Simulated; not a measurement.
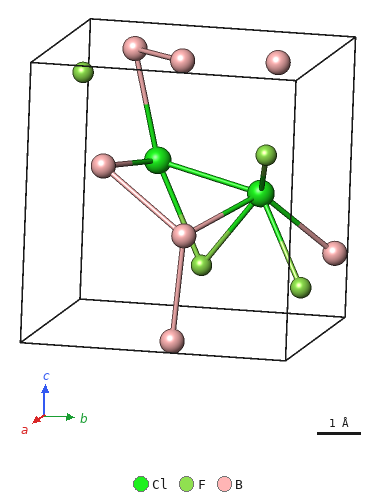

Starting frame of a dynamics run of an amorphous cell of composition B$_{3}$ClF$_{2}$ (12 atoms in the cell). The picture is a ball-and-stick view of the simulation cell, seen slightly off an axis. Bonds to atoms that aren't drawn are left out.

Computed with an electronic-structure code, DFT, PAW plane waves, PBE.

The input:
```yaml
crystal:
  lattice:
    - [4.486405, -1.379016, -0.529678]
    - [-0.42847, 6.230572, 0.184353]
    - [-0.246631, -0.477481, 6.585469]
  atoms:
    - { symbol: Cl, position: [0.151312, 0.306255, 0.538238] }
    - { symbol: Cl, position: [0.442068, 0.762031, 0.494927] }
    - { symbol: F, position: [0.939454, 0.885322, 0.716899] }
    - { symbol: F, position: [0.669979, 0.125836, 0.921251] }
    - { symbol: F, position: [0.663432, 0.973674, 0.206805] }
    - { symbol: F, position: [0.190271, 0.493911, 0.18199] }
    - { symbol: B, position: [0.19878, 0.215179, 0.938635] }
    - { symbol: B, position: [0.275498, 0.772541, 0.936966] }
    - { symbol: B, position: [0.74213, 0.514277, 0.998716] }
    - { symbol: B, position: [0.827282, 0.561993, 0.39093] }
    - { symbol: B, position: [0.609873, 0.201966, 0.58279] }
    - { symbol: B, position: [0.16906, 0.989199, 0.253806] }
kpoints:
  mp_grid: { grid: [3, 3, 2] }
magnetization:
  spin_polarized: false
scf:
  occupations: { method: cold, width: 0.15 }
hamiltonian:
  pseudopotentials: { kind: paw }
  xc: pbe
basis:
  ecutwfc: 420
md:
  timestep: 1.0
  n_steps: 20
  ensemble: nve
  temperature: 300.0
  initial_velocities: maxwell_boltzmann
  seed: 404287
```

Run as
```bash
dft run input.yaml --threads 2 --pin off --max-ram 2560MiB --backend cpu --events-out ev --progress --plain --runs-dir out
```

What does the trajectory do?

The mean temperature in the second half is 1924 K (standard deviation 803 K). It is well above the start because potential energy is released as heat. The potential energy is still drifting at the end, so the run hasn't reached equilibrium. The potential energy in the second half lies on average 192 meV per atom below the first frame. In the second half of the run the atoms are, in the root-mean-square, this far from where they began (common drift taken out): B 0.19 Å, F 0.15 Å, Cl 0.10 Å. The run lasts only 20 fs, too short to tell vibration from diffusion.

Along the run:

```tsv
time (fs)	potential energy (meV/atom)	T (K)
0.0	0.0	300
2.0	-1.4	312
4.0	-8.4	371
6.0	-21.5	482
8.0	-41.1	647
10.0	-68.0	874
12.0	-103.1	1170
14.0	-148.0	1550
16.0	-205.2	2033
18.0	-277.5	2644
20.0	-369.4	3420
```

The paths of the atoms, magnified 2 times:

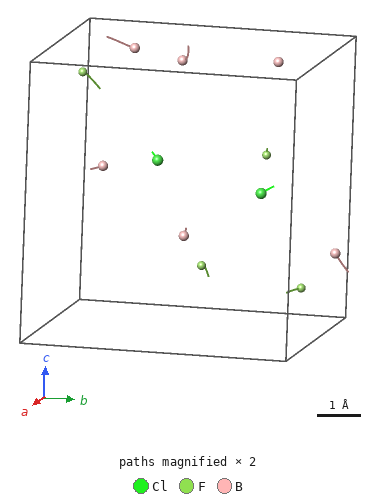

Limits of the set-up: the periodic images lie only 4.7 Å apart, so the values are limited by the cell's size.

Cost: 81 s on 2 threads of Arm Neoverse N1 (shared host), peak memory 0.45 GiB.
